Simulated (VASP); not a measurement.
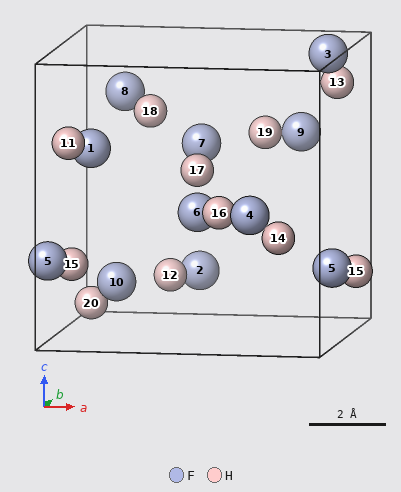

Figure 1. The input geometry (spheres-only view of the cell of the calculation, seen slightly off an axis; atoms are numbered from 1 in the order of the input).

## Molecular dynamics of HF (part 1 of 7)

HF (disordered cell, 20 atoms in the cell), computed with Kohn-Sham DFT of a periodic cell, PBE, VASP PAW PBE potentials, recommended, no spin polarisation (VASP 6.6.1).

It belongs to a series of runs on one base structure; here: dynamics from the start.

**INCAR**
```
SYSTEM = HF
  ALGO = Normal
  EDIFF = 1E-5
  ENCUT = 520
  GGA = PE
  IBRION = 0
  ISIF = 2
  ISMEAR = -1
  ISYM = 0
  LANGEVIN_GAMMA = 20 20
  LASPH = .TRUE.
  LCHARG = .FALSE.
  LREAL = Auto
  LWAVE = .FALSE.
  MDALGO = 3
  NELM = 100
  NELMIN = 4
  NSW = 40
  POTIM = 0.5
  PREC = Accurate
  RANDOM_SEED = 330559 0 0
  SIGMA = 0.02
  TEBEG = 300.0
  TEEND = 300.0
```

**KPOINTS**
```
k-points
0
G
  1 1 1
  0 0 0
```

**POSCAR**
```
HF
1.0
    7.6174120000      0.0000000000      0.0000000000
    0.0000000000      7.6174120000      0.0000000000
    0.0000000000      0.0000000000      7.6174120000
F H
10 10
Direct
    0.1110333000      0.4731998400      0.6443607200
    0.4169088800      0.8964578400      0.1673189000
    0.9054970600      0.6915257700      0.9651289100
    0.7047031600      0.2769151800      0.4511714700
   -0.0065987600      0.2808181700      0.2740512600
    0.4779188200      0.5106706500      0.4246191300
    0.4476083100      0.7580382800      0.6315839800
    0.1580667000      0.8746176000      0.7894413300
    0.7832788800      0.8443027400      0.6681023400
    0.1688887700      0.6472244500      0.1560697300
    0.0505311600      0.3654683100      0.6753408200
    0.3292128500      0.8087744900      0.1617672300
    0.9263304500      0.7533489900      0.8569152400
    0.8044325900      0.2804837100      0.3737375400
    0.0590554900      0.3840659800      0.2504434400
    0.5695669100      0.4224193000      0.4372897700
    0.4508822100      0.6574318000      0.5511569200
    0.2561651300      0.8244341900      0.7305057400
    0.6599946600      0.8243527900      0.6655923800
    0.0747399300      0.6782571200      0.0762795300
```

Run as:
```bash
cat potpaw_PBE.64/F/POTCAR potpaw_PBE.64/H/POTCAR > POTCAR
mpirun -np 1 vasp_gam > vasp.out
```

**OSZICAR**
```
N       E                     dE             d eps       ncg     rms          rms(c)
DAV:   1     0.805918403335E+03    0.80592E+03   -0.42725E+04   110   0.138E+03
DAV:   2     0.948484373515E+00   -0.80497E+03   -0.77235E+03   129   0.339E+02
DAV:   3    -0.862083032133E+02   -0.87157E+02   -0.86824E+02   116   0.127E+02
DAV:   4    -0.875471805046E+02   -0.13389E+01   -0.13362E+01   124   0.179E+01
DAV:   5    -0.875679562000E+02   -0.20776E-01   -0.20754E-01   124   0.210E+00    0.157E+01
DAV:   6    -0.821488281837E+02    0.54191E+01   -0.22347E+01   116   0.221E+01    0.648E+00
DAV:   7    -0.820504842375E+02    0.98344E-01   -0.58413E-01   124   0.406E+00    0.385E+00
DAV:   8    -0.820083748367E+02    0.42109E-01   -0.13454E-01   116   0.288E+00    0.459E-01
DAV:   9    -0.820055195556E+02    0.28553E-02   -0.28564E-02   124   0.990E-01    0.275E-01
DAV:  10    -0.820044719628E+02    0.10476E-02   -0.93528E-03   108   0.623E-01    0.165E-01
DAV:  11    -0.820037038578E+02    0.76810E-03   -0.14008E-03   124   0.362E-01    0.109E-01
DAV:  12    -0.820035277896E+02    0.17607E-03   -0.26501E-03   108   0.440E-01    0.605E-02
DAV:  13    -0.820035773752E+02   -0.49586E-04   -0.51076E-04   116   0.155E-01    0.280E-02
DAV:  14    -0.820036392462E+02   -0.61871E-04   -0.14467E-04   108   0.778E-02    0.180E-02
DAV:  15    -0.820036423665E+02   -0.31202E-05   -0.33801E-05   100   0.485E-02
      1 T=   291. E= -.81251055E+02 F= -.82003642E+02 E0= -.82003642E+02  EK= 0.75259E+00 SP= 0.00E+00 SK= 0.00E+00
       N       E                     dE             d eps       ncg     rms          rms(c)
DAV:   1    -0.819805702519E+02    0.23069E-01   -0.11604E+00   108   0.613E+00    0.277E-01
DAV:   2    -0.819825263086E+02   -0.19561E-02   -0.22303E-02   124   0.820E-01    0.173E-01
DAV:   3    -0.819824639640E+02    0.62345E-04   -0.82404E-04   124   0.201E-01    0.857E-02
DAV:   4    -0.819824874686E+02   -0.23505E-04   -0.12813E-04   108   0.754E-02    0.293E-02
DAV:   5    -0.819824955053E+02   -0.80367E-05   -0.37334E-05   108   0.424E-02
      2 T=   280. E= -.81257663E+02 F= -.81982496E+02 E0= -.81982496E+02  EK= 0.72483E+00 SP= 0.00E+00 SK= 0.00E+00
       N       E                     dE             d eps       ncg     rms          rms(c)
DAV:   1    -0.819493078278E+02    0.33180E-01   -0.27172E-02   105   0.180E+00    0.788E-02
DAV:   2    -0.819500158028E+02   -0.70798E-03   -0.75743E-03   116   0.458E-01    0.498E-02
DAV:   3    -0.819500018914E+02    0.13911E-04   -0.65119E-05   124   0.556E-02    0.330E-02
DAV:   4    -0.819500002353E+02    0.16561E-05   -0.53685E-05   108   0.513E-02
      3 T=   271. E= -.81248763E+02 F= -.81950000E+02 E0= -.81950000E+02  EK= 0.70124E+00 SP= 0.00E+00 SK= 0.00E+00
       N       E                     dE             d eps       ncg     rms          rms(c)
DAV:   1    -0.819230213167E+02    0.26981E-01   -0.34006E-02   105   0.179E+00    0.772E-02
DAV:   2    -0.819236730354E+02   -0.65172E-03   -0.71359E-03   116   0.459E-01    0.455E-02
DAV:   3    -0.819236649340E+02    0.81013E-05   -0.60897E-05   116   0.500E-02    0.314E-02
DAV:   4    -0.819236602876E+02    0.46465E-05   -0.44907E-05    92   0.537E-02
      4 T=   266. E= -.81237219E+02 F= -.81923660E+02 E0= -.81923660E+02  EK= 0.68644E+00 SP= 0.00E+00 SK= 0.00E+00
       N       E                     dE             d eps       ncg     rms          rms(c)
DAV:   1    -0.819076582603E+02    0.16007E-01   -0.33652E-02   116   0.182E+00    0.766E-02
DAV:   2    -0.819083140552E+02   -0.65579E-03   -0.71312E-03   108   0.449E-01    0.432E-02
DAV:   3    -0.819083014527E+02    0.12603E-04   -0.74073E-05   124   0.551E-02    0.290E-02
DAV:   4    -0.819082920184E+02    0.94343E-05   -0.17572E-05    76   0.357E-02
      5 T=   270. E= -.81210851E+02 F= -.81908292E+02 E0= -.81908292E+02  EK= 0.69744E+00 SP= 0.00E+00 SK= 0.00E+00
       N       E                     dE             d eps       ncg     rms          rms(c)
DAV:   1    -0.819142462256E+02   -0.59448E-02   -0.34339E-02   108   0.185E+00    0.788E-02
DAV:   2    -0.819149013173E+02   -0.65509E-03   -0.72197E-03   124   0.450E-01    0.511E-02
DAV:   3    -0.819148849691E+02    0.16348E-04   -0.82356E-05   124   0.569E-02    0.327E-02
DAV:   4    -0.819148764839E+02    0.84852E-05   -0.16384E-05    68   0.309E-02
      6 T=   285. E= -.81179144E+02 F= -.81914876E+02 E0= -.81914876E+02  EK= 0.73573E+00 SP= 0.00E+00 SK= 0.00E+00
       N       E                     dE             d eps       ncg     rms          rms(c)
DAV:   1    -0.819385609139E+02   -0.23676E-01   -0.27111E-02   113   0.192E+00    0.770E-02
DAV:   2    -0.819394121541E+02   -0.85124E-03   -0.89711E-03   108   0.502E-01    0.477E-02
DAV:   3    -0.819393997279E+02    0.12426E-04   -0.67534E-05   124   0.553E-02    0.325E-02
DAV:   4    -0.819393938751E+02    0.58528E-05   -0.40686E-05   108   0.486E-02
      7 T=   295. E= -.81176199E+02 F= -.81939394E+02 E0= -.81939394E+02  EK= 0.76319E+00 SP= 0.00E+00 SK= 0.00E+00
       N       E                     dE             d eps       ncg     rms          rms(c)
DAV:   1    -0.819573740743E+02   -0.17974E-01   -0.23420E-02   108   0.202E+00    0.696E-02
DAV:   2    -0.819583382902E+02   -0.96422E-03   -0.10240E-02   108   0.530E-01    0.508E-02
DAV:   3    -0.819583239257E+02    0.14365E-04   -0.67041E-05   124   0.521E-02    0.369E-02
DAV:   4    -0.819583149058E+02    0.90199E-05   -0.90570E-05   108   0.698E-02
      8 T=   295. E= -.81194784E+02 F= -.81958315E+02 E0= -.81958315E+02  EK= 0.76353E+00 SP= 0.00E+00 SK= 0.00E+00
       N       E                     dE             d eps       ncg     rms          rms(c)
DAV:   1    -0.819580984613E+02    0.22546E-03   -0.20987E-02   108   0.200E+00    0.772E-02
DAV:   2    -0.819589835093E+02   -0.88505E-03   -0.96301E-03   108   0.521E-01    0.439E-02
DAV:   3    -0.819589760086E+02    0.75007E-05   -0.85417E-05   124   0.550E-02    0.306E-02
DAV:   4    -0.819589697964E+02    0.62122E-05   -0.44800E-05   100   0.487E-02
      9 T=   285. E= -.81221555E+02 F= -.81958970E+02 E0= -.81958970E+02  EK= 0.73741E+00 SP= 0.00E+00 SK= 0.00E+00
       N       E                     dE             d eps       ncg     rms          rms(c)
DAV:   1    -0.819392688319E+02    0.19707E-01   -0.22122E-02   102   0.200E+00    0.770E-02
DAV:   2    -0.819400505573E+02   -0.78173E-03   -0.86261E-03   116   0.509E-01    0.465E-02
DAV:   3    -0.819400391379E+02    0.11419E-04   -0.83526E-05   124   0.566E-02    0.326E-02
DAV:   4    -0.819400324619E+02    0.66760E-05   -0.47954E-05   100   0.486E-02
     10 T=   277. E= -.81223269E+02 F= -.81940032E+02 E0= -.81940032E+02  EK= 0.71676E+00 SP= 0.00E+00 SK= 0.00E+00
       N       E                     dE             d eps       ncg     rms          rms(c)
DAV:   1    -0.819058558374E+02    0.34183E-01   -0.28769E-02   108   0.209E+00    0.874E-02
DAV:   2    -0.819067986037E+02   -0.94277E-03   -0.10243E-02   108   0.535E-01    0.549E-02
DAV:   3    -0.819067821248E+02    0.16479E-04   -0.77676E-05   124   0.563E-02    0.382E-02
DAV:   4    -0.819067759039E+02    0.62208E-05   -0.86282E-05   124   0.627E-02
     11 T=   269. E= -.81211465E+02 F= -.81906776E+02 E0= -.81906776E+02  EK= 0.69531E+00 SP= 0.00E+00 SK= 0.00E+00
       N       E                     dE             d eps       ncg     rms          rms(c)
DAV:   1    -0.818628264804E+02    0.43956E-01   -0.28075E-02   116   0.201E+00    0.759E-02
DAV:   2    -0.818636156369E+02   -0.78916E-03   -0.85982E-03   105   0.500E-01    0.539E-02
DAV:   3    -0.818635948543E+02    0.20783E-04   -0.80411E-05   124   0.603E-02    0.371E-02
DAV:   4    -0.818635852950E+02    0.95593E-05   -0.73383E-05   105   0.627E-02
     12 T=   241. E= -.81241265E+02 F= -.81863585E+02 E0= -.81863585E+02  EK= 0.62232E+00 SP= 0.00E+00 SK= 0.00E+00
       N       E                     dE             d eps       ncg     rms          rms(c)
DAV:   1    -0.818186638510E+02    0.44931E-01   -0.21872E-02   102   0.178E+00    0.739E-02
DAV:   2    -0.818193555096E+02   -0.69166E-03   -0.76865E-03   108   0.468E-01    0.497E-02
DAV:   3    -0.818193381577E+02    0.17352E-04   -0.68153E-05   124   0.528E-02    0.342E-02
DAV:   4    -0.818193297157E+02    0.84419E-05   -0.68476E-05   124   0.571E-02
     13 T=   225. E= -.81238738E+02 F= -.81819330E+02 E0= -.81819330E+02  EK= 0.58059E+00 SP= 0.00E+00 SK= 0.00E+00
       N       E                     dE             d eps       ncg     rms          rms(c)
DAV:   1    -0.817843631670E+02    0.34975E-01   -0.33793E-02   102   0.178E+00    0.813E-02
DAV:   2    -0.817850383443E+02   -0.67518E-03   -0.74175E-03   108   0.461E-01    0.498E-02
DAV:   3    -0.817850192448E+02    0.19099E-04   -0.59847E-05   124   0.547E-02    0.337E-02
DAV:   4    -0.817850130273E+02    0.62175E-05   -0.89552E-05   108   0.696E-02
     14 T=   223. E= -.81207850E+02 F= -.81785013E+02 E0= -.81785013E+02  EK= 0.57716E+00 SP= 0.00E+00 SK= 0.00E+00
       N       E                     dE             d eps       ncg     rms          rms(c)
DAV:   1    -0.817645114963E+02    0.20508E-01   -0.30069E-02   108   0.161E+00    0.689E-02
DAV:   2    -0.817650439384E+02   -0.53244E-03   -0.57328E-03   108   0.407E-01    0.406E-02
DAV:   3    -0.817650361047E+02    0.78337E-05   -0.45279E-05   124   0.417E-02    0.280E-02
DAV:   4    -0.817650330923E+02    0.30125E-05   -0.40626E-05   100   0.444E-02
     15 T=   223. E= -.81187669E+02 F= -.81765033E+02 E0= -.81765033E+02  EK= 0.57736E+00 SP= 0.00E+00 SK= 0.00E+00
       N       E                     dE             d eps       ncg     rms          rms(c)
DAV:   1    -0.817597659568E+02    0.52701E-02   -0.38135E-02   102   0.166E+00    0.767E-02
DAV:   2    -0.817603050861E+02   -0.53913E-03   -0.61521E-03   124   0.422E-01    0.477E-02
DAV:   3    -0.817602929690E+02    0.12117E-04   -0.66978E-05   116   0.510E-02    0.327E-02
DAV:   4    -0.817602855619E+02    0.74071E-05   -0.62222E-05   108   0.523E-02
     16 T=   224. E= -.81180330E+02 F= -.81760286E+02 E0= -.81760286E+02  EK= 0.57996E+00 SP= 0.00E+00 SK= 0.00E+00
       N       E                     dE             d eps       ncg     rms          rms(c)
DAV:   1    -0.817676416591E+02   -0.73487E-02   -0.28185E-02   105   0.159E+00    0.681E-02
DAV:   2    -0.817682169192E+02   -0.57526E-03   -0.61614E-03   124   0.412E-01    0.473E-02
DAV:   3    -0.817682025715E+02    0.14348E-04   -0.57659E-05   124   0.518E-02    0.327E-02
DAV:   4    -0.817681953921E+02    0.71794E-05   -0.45312E-05   100   0.495E-02
     17 T=   220. E= -.81199515E+02 F= -.81768195E+02 E0= -.81768195E+02  EK= 0.56868E+00 SP= 0.00E+00 SK= 0.00E+00
       N       E                     dE             d eps       ncg     rms          rms(c)
DAV:   1    -0.817877205304E+02   -0.19518E-01   -0.28834E-02   105   0.161E+00    0.670E-02
DAV:   2    -0.817882936806E+02   -0.57315E-03   -0.60553E-03   116   0.407E-01    0.463E-02
DAV:   3    -0.817882837390E+02    0.99416E-05   -0.51657E-05   124   0.426E-02    0.320E-02
DAV:   4    -0.817882773894E+02    0.63496E-05   -0.29618E-05   108   0.405E-02
     18 T=   219. E= -.81222957E+02 F= -.81788277E+02 E0= -.81788277E+02  EK= 0.56532E+00 SP= 0.00E+00 SK= 0.00E+00
       N       E                     dE             d eps       ncg     rms          rms(c)
DAV:   1    -0.818106589321E+02   -0.22375E-01   -0.32452E-02   102   0.172E+00    0.738E-02
DAV:   2    -0.818112886562E+02   -0.62972E-03   -0.66810E-03   116   0.428E-01    0.459E-02
DAV:   3    -0.818112791387E+02    0.95175E-05   -0.59840E-05   124   0.448E-02    0.311E-02
DAV:   4    -0.818112740796E+02    0.50591E-05   -0.24965E-05   108   0.373E-02
     19 T=   214. E= -.81256875E+02 F= -.81811274E+02 E0= -.81811274E+02  EK= 0.55440E+00 SP= 0.00E+00 SK= 0.00E+00
       N       E                     dE             d eps       ncg     rms          rms(c)
DAV:   1    -0.818236422449E+02   -0.12363E-01   -0.20954E-02   102   0.162E+00    0.591E-02
DAV:   2    -0.818242926227E+02   -0.65038E-03   -0.67879E-03   124   0.419E-01    0.443E-02
DAV:   3    -0.818242827696E+02    0.98530E-05   -0.51389E-05   124   0.429E-02    0.314E-02
DAV:   4    -0.818242767602E+02    0.60094E-05   -0.27902E-05   100   0.372E-02
     20 T=   210. E= -.81280219E+02 F= -.81824277E+02 E0= -.81824277E+02  EK= 0.54406E+00 SP= 0.00E+00 SK= 0.00E+00
       N       E                     dE             d eps       ncg     rms          rms(c)
DAV:   1    -0.818186688245E+02    0.56139E-02   -0.22446E-02   108   0.164E+00    0.613E-02
DAV:   2    -0.818193377071E+02   -0.66888E-03   -0.70952E-03   124   0.432E-01    0.436E-02
DAV:   3    -0.818193272590E+02    0.10448E-04   -0.58071E-05   124   0.456E-02    0.313E-02
DAV:   4    -0.818193199611E+02    0.72978E-05   -0.50252E-05   108   0.501E-02
     21 T=   210. E= -.81276823E+02 F= -.81819320E+02 E0= -.81819320E+02  EK= 0.54250E+00 SP= 0.00E+00 SK= 0.00E+00
       N       E                     dE             d eps       ncg     rms          rms(c)
DAV:   1    -0.817985700051E+02    0.20757E-01   -0.27835E-02   116   0.174E+00    0.738E-02
DAV:   2    -0.817993262200E+02   -0.75621E-03   -0.81915E-03   116   0.478E-01    0.478E-02
DAV:   3    -0.817993167227E+02    0.94973E-05   -0.70925E-05   124   0.496E-02    0.341E-02
DAV:   4    -0.817993100876E+02    0.66351E-05   -0.56669E-05   108   0.540E-02
     22 T=   203. E= -.81273385E+02 F= -.81799310E+02 E0= -.81799310E+02  EK= 0.52592E+00 SP= 0.00E+00 SK= 0.00E+00
       N       E                     dE             d eps       ncg     rms          rms(c)
DAV:   1    -0.817675358797E+02    0.31781E-01   -0.24747E-02   116   0.167E+00    0.756E-02
DAV:   2    -0.817681736687E+02   -0.63779E-03   -0.70686E-03   108   0.444E-01    0.452E-02
DAV:   3    -0.817681632135E+02    0.10455E-04   -0.66861E-05   124   0.522E-02    0.311E-02
DAV:   4    -0.817681574950E+02    0.57186E-05   -0.57188E-05   108   0.538E-02
     23 T=   196. E= -.81261887E+02 F= -.81768157E+02 E0= -.81768157E+02  EK= 0.50627E+00 SP= 0.00E+00 SK= 0.00E+00
       N       E                     dE             d eps       ncg     rms          rms(c)
DAV:   1    -0.817337814160E+02    0.34382E-01   -0.27161E-02   116   0.172E+00    0.779E-02
DAV:   2    -0.817343411630E+02   -0.55975E-03   -0.65372E-03   124   0.437E-01    0.499E-02
DAV:   3    -0.817343242750E+02    0.16888E-04   -0.82124E-05   124   0.590E-02    0.341E-02
DAV:   4    -0.817343144637E+02    0.98113E-05   -0.73678E-05   108   0.594E-02
     24 T=   188. E= -.81247765E+02 F= -.81734314E+02 E0= -.81734314E+02  EK= 0.48655E+00 SP= 0.00E+00 SK= 0.00E+00
       N       E                     dE             d eps       ncg     rms          rms(c)
DAV:   1    -0.817165561897E+02    0.17768E-01   -0.31838E-02   108   0.173E+00    0.828E-02
DAV:   2    -0.817171587431E+02   -0.60255E-03   -0.69564E-03   124   0.452E-01    0.561E-02
DAV:   3    -0.817171376457E+02    0.21097E-04   -0.98510E-05   124   0.685E-02    0.381E-02
DAV:   4    -0.817171304801E+02    0.71656E-05   -0.10269E-04   108   0.702E-02    0.155E-02
DAV:   5    -0.817171292754E+02    0.12047E-05   -0.89972E-06    84   0.235E-02
     25 T=   186. E= -.81236868E+02 F= -.81717129E+02 E0= -.81717129E+02  EK= 0.48026E+00 SP= 0.00E+00 SK= 0.00E+00
       N       E                     dE             d eps       ncg     rms          rms(c)
DAV:   1    -0.817112834297E+02    0.58471E-02   -0.38959E-02   108   0.189E+00    0.799E-02
DAV:   2    -0.817120216495E+02   -0.73822E-03   -0.79798E-03   116   0.477E-01    0.553E-02
DAV:   3    -0.817119941490E+02    0.27500E-04   -0.70374E-05   124   0.665E-02    0.375E-02
DAV:   4    -0.817119832843E+02    0.10865E-04   -0.93378E-05   108   0.720E-02    0.133E-02
DAV:   5    -0.817119827285E+02    0.55573E-06   -0.12279E-05    84   0.259E-02
     26 T=   193. E= -.81213833E+02 F= -.81711983E+02 E0= -.81711983E+02  EK= 0.49815E+00 SP= 0.00E+00 SK= 0.00E+00
       N       E                     dE             d eps       ncg     rms          rms(c)
DAV:   1    -0.817119142443E+02    0.69040E-04   -0.25981E-02   108   0.163E+00    0.615E-02
DAV:   2    -0.817124401559E+02   -0.52591E-03   -0.56796E-03   108   0.397E-01    0.425E-02
DAV:   3    -0.817124253563E+02    0.14800E-04   -0.53316E-05   116   0.522E-02    0.290E-02
DAV:   4    -0.817124182589E+02    0.70974E-05   -0.55676E-05   100   0.552E-02
     27 T=   196. E= -.81204484E+02 F= -.81712418E+02 E0= -.81712418E+02  EK= 0.50793E+00 SP= 0.00E+00 SK= 0.00E+00
       N       E                     dE             d eps       ncg     rms          rms(c)
DAV:   1    -0.817229832313E+02   -0.10558E-01   -0.31791E-02   116   0.165E+00    0.775E-02
DAV:   2    -0.817235331217E+02   -0.54989E-03   -0.63052E-03   108   0.429E-01    0.468E-02
DAV:   3    -0.817235191700E+02    0.13952E-04   -0.72101E-05   124   0.582E-02    0.314E-02
DAV:   4    -0.817235109916E+02    0.81784E-05   -0.62030E-05   100   0.665E-02
     28 T=   205. E= -.81193514E+02 F= -.81723511E+02 E0= -.81723511E+02  EK= 0.53000E+00 SP= 0.00E+00 SK= 0.00E+00
       N       E                     dE             d eps       ncg     rms          rms(c)
DAV:   1    -0.817384283965E+02   -0.14909E-01   -0.25339E-02   113   0.165E+00    0.771E-02
DAV:   2    -0.817390457918E+02   -0.61740E-03   -0.68954E-03   108   0.439E-01    0.456E-02
DAV:   3    -0.817390310892E+02    0.14703E-04   -0.63862E-05   124   0.558E-02    0.298E-02
DAV:   4    -0.817390264820E+02    0.46072E-05   -0.64456E-05   100   0.581E-02
     29 T=   215. E= -.81182363E+02 F= -.81739026E+02 E0= -.81739026E+02  EK= 0.55666E+00 SP= 0.00E+00 SK= 0.00E+00
       N       E                     dE             d eps       ncg     rms          rms(c)
DAV:   1    -0.817576432847E+02   -0.18612E-01   -0.25761E-02   124   0.178E+00    0.696E-02
DAV:   2    -0.817584358741E+02   -0.79259E-03   -0.85154E-03   108   0.487E-01    0.555E-02
DAV:   3    -0.817584121734E+02    0.23701E-04   -0.75423E-05   124   0.609E-02    0.388E-02
DAV:   4    -0.817584015904E+02    0.10583E-04   -0.89601E-05   124   0.661E-02    0.144E-02
DAV:   5    -0.817584013439E+02    0.24654E-06   -0.83078E-06    76   0.194E-02
```

Run time: the PBE dynamics run behind this (20 atoms in its input) took 18 min on one MPI rank of Intel Xeon Platinum 8175M (Skylake/Cascade Lake). The host was shared, so the time is rough.
